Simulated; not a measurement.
# What a change does: single-point calculation on Sc

System: Sc (Fm-3m, 1 atom in the cell).
Method of the first run: DFT PBE, scalar-relativistic, plane waves, PAW, no spin polarisation.

The structure was built on a prototype by a generator; it need not be a known phase. Text and figures count atoms from 1; the logs count them from 0 in places.

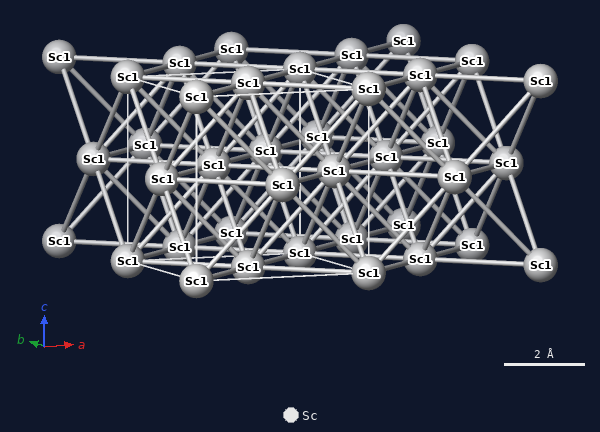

Figure 1. The structure as given in the input (ball-and-stick view of the cell 4 times as large as that of the calculation, set on its symmetry axes, repeated 2 × 2 × 1, seen slightly off an axis; atoms are numbered from 1 in the order of the input).

## Input, the first run
```yaml
crystal:
  lattice:
    - [0.0, 2.3176203652, 2.3176203652]
    - [2.3176203652, 0.0, 2.3176203652]
    - [2.3176203652, 2.3176203652, 0.0]
  atoms:
    - { symbol: Sc, position: [0.0, 0.0, 0.0] }
basis:
  ecutwfc: 420
  ecutrho_ratio: 4
kpoints:
  mp_grid: { grid: [16, 16, 16] }
hamiltonian:
  xc: pbe
scf:
  occupations: { method: gaussian, width: 0.05 }
output:
  forces: true
  stress: true
  eigenvalues: true
```

Hardware: 2 threads of an Arm (aarch64) CPU, shared host.

## Output, shortened to warnings, some set-up lines, iterations and results (the first run)
```
Basis set: ecut = 420 eV, 531 PW (Γ), exchange–correlation on 48×48×48 points (8 copies of the dense FFT grid, shifted against one another)
Symmetry: 48 space group operations
k-points: 145 of 4096
Initial density: superposition of atomic densities (neutral atoms: chi_scale 0, normalization atom), corrected by the library's trained network
[...]
SCF iter   1: F=—  HF=-2135.761333 eV  |F-HF|=—  |Δ(HF+E_count)|=         —  Δρ=6.94e-4  dr2=3.39e-5  ethr=1.77e-3  ⟨swp⟩=4.1  Hψ=7449  notcnv=0
SCF iter   2: F=—  HF=-2135.761028 eV  |F-HF|=—  |Δ(HF+E_count)|=   3.05e-4  Δρ=4.08e-4  dr2=9.37e-6  ethr=3.08e-7  ⟨swp⟩=2.0  Hψ=3223  notcnv=0
SCF iter   3: F=—  HF=-2135.761051 eV  |F-HF|=—  |Δ(HF+E_count)|=   2.28e-5  Δρ=1.83e-4  dr2=9.26e-6  ethr=8.52e-8  ⟨swp⟩=2.0  Hψ=2060  notcnv=0
SCF iter   4: F=—  HF=-2135.761049 eV  |F-HF|=—  |Δ(HF+E_count)|=   2.19e-6  Δρ=5.09e-5  dr2=7.63e-7  ethr=8.42e-8  ⟨swp⟩=2.1  Hψ=1922  notcnv=0
SCF iter   5: F=-2135.761049 eV  HF=-2135.761049 eV  |F-HF|=2.97e-8  |Δ(HF+E_count)|=   1.27e-7  Δρ=1.95e-5  dr2=9.36e-8  ethr=6.94e-9  ⟨swp⟩=1.7  Hψ=1612  notcnv=0
SCF iter   6: F=-2135.761049 eV  HF=-2135.761049 eV  |F-HF|=3.32e-11  |Δ(HF+E_count)|=   5.73e-9  Δρ=4.29e-7  dr2=4.77e-11  ethr=8.51e-10  ⟨swp⟩=2.7  Hψ=5014  notcnv=0
SCF 1 converged in 6 iterations: F = -2135.761049 eV  dr2 = 4.77e-11
SCF converged after 6 iterations
Free energy (F): -2135.761049 eV
Harris-Foulkes:  -2135.761049 eV  (|F-HF|=3.32e-11)
Internal energy: -2135.758038 eV  (E = F + TS)
E sigma→0 (E₀):  -2135.759543 eV
Entropy (-TS):   -0.003011 eV (-3.011 meV/atom)
Fermi energy:    9.199975 eV
--- Per-component energies (eV) ---
  E_band       = -169.841877
  E_kinetic    = 260.201093
  E_local      = -847.600311  (includes V_loc(G=0)·N_el)
  E_nonlocal   = 83.336611
  E_hartree    = 289.473960
  E_xc         = -103.955395
  E_vxc        = -128.645219  (∫ρ·V_xc dr)
  E_paw        = -955.503963  (= ΣΔE_a)
  E_vpaw       = -116.082199  (= ΣTr[D̂ρ^β])
  E_aug_tail   = 0.000012  (compensation charges beyond the density's cutoff)
  E_ewald      = -861.710045
  E_smearing   = -0.003011  (= −TS)
  E_closure    = 0.000000  (closes the sum)
  Σ components = -2135.761049   (vs F -2135.761049, Δ=0.00e0)
--- Forces (eV/Å), atoms counted from 1 ---
  atom   1  Sc    -0.00000000    -0.00000000    -0.00000000
  max |Σ_I F_I| component: 6.98e-32 eV/Å
--- Stress (GPa, compression-positive) ---
       -0.539412      -0.000000       0.000000
        0.000000      -0.539412      -0.000000
        0.000000       0.000000      -0.539412
  P = ⅓ Tr σ = -0.5394 GPa (-5.394 kbar)
```

For the second run the input was changed thus:
```diff
-    - [0.0, 2.3176203652, 2.3176203652]
-    - [2.3176203652, 0.0, 2.3176203652]
-    - [2.3176203652, 2.3176203652, 0.0]
+    - [0.0, 2.3217440067, 2.3217440067]
+    - [2.3217440067, 0.0, 2.3217440067]
+    - [2.3217440067, 2.3217440067, 0.0]
```

Predict how the results change.

With the same functional and potentials, the second run lies 0.6 meV per atom higher. The pressure goes from −0.54 to −0.80 GPa. The volume per atom goes from 24.90 to 25.03 Å³. The cell is scaled evenly with the atoms at fixed fractional positions, so −ΔP/Δ ln V estimates the bulk modulus midway between the two volumes: about 48 GPa. The number of SCF iterations is the same.

## Output, shortened to warnings, some set-up lines, iterations and results (the second run)
```
Basis set: ecut = 420 eV, 531 PW (Γ), exchange–correlation on 48×48×48 points (8 copies of the dense FFT grid, shifted against one another)
Symmetry: 48 space group operations
k-points: 145 of 4096
Initial density: superposition of atomic densities (neutral atoms: chi_scale 0, normalization atom), corrected by the library's trained network
[...]
SCF iter   1: F=—  HF=-2135.760780 eV  |F-HF|=—  |Δ(HF+E_count)|=         —  Δρ=6.86e-4  dr2=3.07e-5  ethr=1.77e-3  ⟨swp⟩=4.1  Hψ=7460  notcnv=0
SCF iter   2: F=—  HF=-2135.760473 eV  |F-HF|=—  |Δ(HF+E_count)|=   3.07e-4  Δρ=4.12e-4  dr2=9.97e-6  ethr=2.79e-7  ⟨swp⟩=2.0  Hψ=3225  notcnv=0
SCF iter   3: F=—  HF=-2135.760496 eV  |F-HF|=—  |Δ(HF+E_count)|=   2.34e-5  Δρ=1.87e-4  dr2=1.03e-5  ethr=9.06e-8  ⟨swp⟩=2.0  Hψ=2061  notcnv=0
SCF iter   4: F=—  HF=-2135.760494 eV  |F-HF|=—  |Δ(HF+E_count)|=   2.82e-6  Δρ=4.96e-5  dr2=7.00e-7  ethr=9.06e-8  ⟨swp⟩=2.3  Hψ=2050  notcnv=0
SCF iter   5: F=—  HF=-2135.760493 eV  |F-HF|=—  |Δ(HF+E_count)|=   9.76e-8  Δρ=2.12e-5  dr2=1.09e-7  ethr=6.37e-9  ⟨swp⟩=1.6  Hψ=1525  notcnv=0
SCF iter   6: F=-2135.760493 eV  HF=-2135.760493 eV  |F-HF|=1.40e-10  |Δ(HF+E_count)|=   8.35e-9  Δρ=9.41e-7  dr2=2.33e-10  ethr=9.09e-10  ⟨swp⟩=3.8  Hψ=4266  notcnv=0
SCF 1 converged in 6 iterations: F = -2135.760493 eV  dr2 = 2.33e-10
SCF converged after 6 iterations
Free energy (F): -2135.760493 eV
Harris-Foulkes:  -2135.760493 eV  (|F-HF|=1.40e-10)
Internal energy: -2135.757467 eV  (E = F + TS)
E sigma→0 (E₀):  -2135.758980 eV
Entropy (-TS):   -0.003027 eV (-3.027 meV/atom)
Fermi energy:    9.139065 eV
--- Per-component energies (eV) ---
  E_band       = -170.622983
  E_kinetic    = 260.106463
  E_local      = -849.783019  (includes V_loc(G=0)·N_el)
  E_nonlocal   = 83.306624
  E_hartree    = 290.202564
  E_xc         = -103.922049
  E_vxc        = -128.599718  (∫ρ·V_xc dr)
  E_paw        = -955.488497  (= ΣΔE_a)
  E_vpaw       = -116.058924  (= ΣTr[D̂ρ^β])
  E_aug_tail   = 0.000012  (compensation charges beyond the density's cutoff)
  E_ewald      = -860.179565
  E_smearing   = -0.003027  (= −TS)
  E_closure    = 0.000000  (closes the sum)
  Σ components = -2135.760493   (vs F -2135.760493, Δ=0.00e0)
--- Forces (eV/Å), atoms counted from 1 ---
  atom   1  Sc    -0.00000000    -0.00000000     0.00000000
  max |Σ_I F_I| component: 6.57e-32 eV/Å
--- Stress (GPa, compression-positive) ---
       -0.797825      -0.000000       0.000000
        0.000000      -0.797825      -0.000000
        0.000000      -0.000000      -0.797825
  P = ⅓ Tr σ = -0.7978 GPa (-7.978 kbar)
```

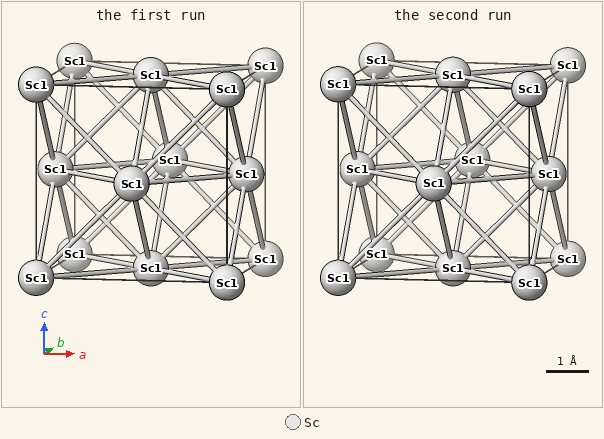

Figure 2. The two input geometries at one scale (ball-and-stick view of the cell 4 times as large as that of the calculation, set on its symmetry axes, seen slightly off an axis). The atoms keep their places relative to the cell (all moves are under 0.005 Å). Cell: a = b = c 4.635 → 4.643 Å (+0.2 %). Volume +0.5 %. Among the contacts that change: Sc1–Sc1 3.278 → 3.283 Å.

## The two runs side by side

```tsv
quantity	the first run	the second run
outcome	converged	converged
free energy per atom (eV)	−2135.7610	−2135.7605
energy per atom, smearing taken to zero (eV)	−2135.7595	−2135.7590
gap on the mesh (eV)	0.00	0.00
pressure (GPa)	−0.54	−0.80
volume per atom (Å³)	24.90	25.03
largest force (eV/Å)	0.000	0.000
SCF iterations	6	6
irreducible k-points	145	145
plane waves at Γ	531	531
wall time (shared host)	1.1 s	1.1 s
```
